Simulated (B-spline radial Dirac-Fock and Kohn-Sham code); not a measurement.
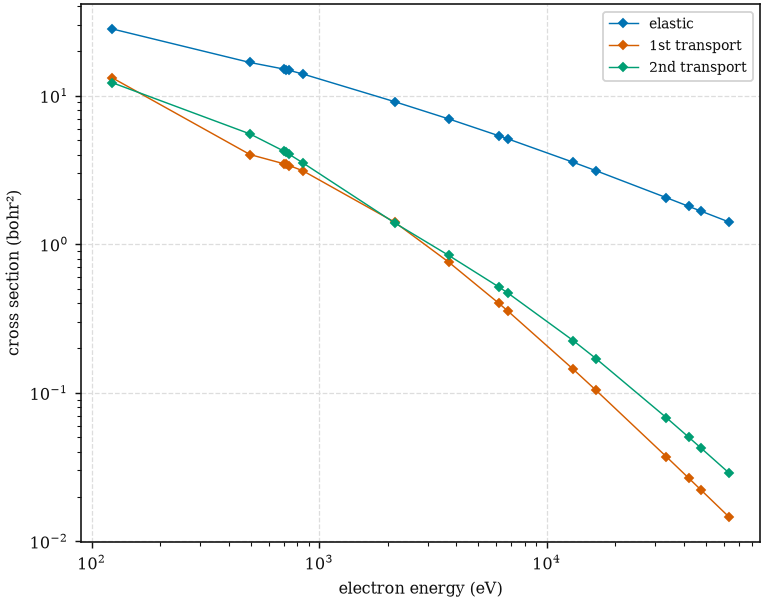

Integrated elastic and transport cross sections for electrons against energy. The figure is for atomic Bk. The calculation used Dirac partial waves in the static Dirac–Fock field with Furness–McCarthy exchange, no polarisation or absorption (a B-spline radial atomic code).

What are the elastic and first transport cross sections at 6.74 keV?

Answer. 5.12 and 0.356 bohr².

Why does the transport cross section fall faster?

Answer. It weights each event by 1 − cos θ, and fast electrons are deflected by small angles: at 63.5 keV it is 97 times smaller than the elastic one.
